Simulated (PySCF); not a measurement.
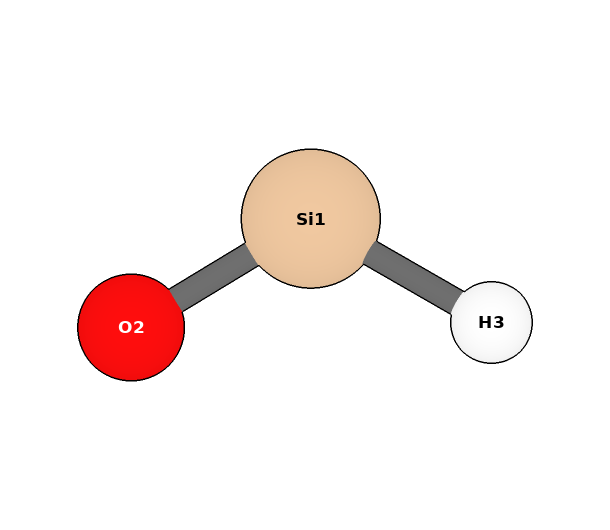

Every bond is drawn as one stick. Charge 0, doublet. The geometry was computed by an optimisation with PBE0/def2-TZVP. Level of theory: PBE0/def2-TZVP (PySCF 2.14.0).

List the Mayer bond orders of Si1–O2, Si1–H3.

```json
{"bond": "Si1–O2", "Mayer order": "2.20", "length (Å)": "1.523"}
{"bond": "Si1–H3", "Mayer order": "0.84", "length (Å)": "1.528"}
```

Time and hardware: the PySCF run behind this (3 atoms in its input) took 25 s of wall time on 2 threads of Arm Neoverse V2. The host was shared with other jobs, which can slow a run.
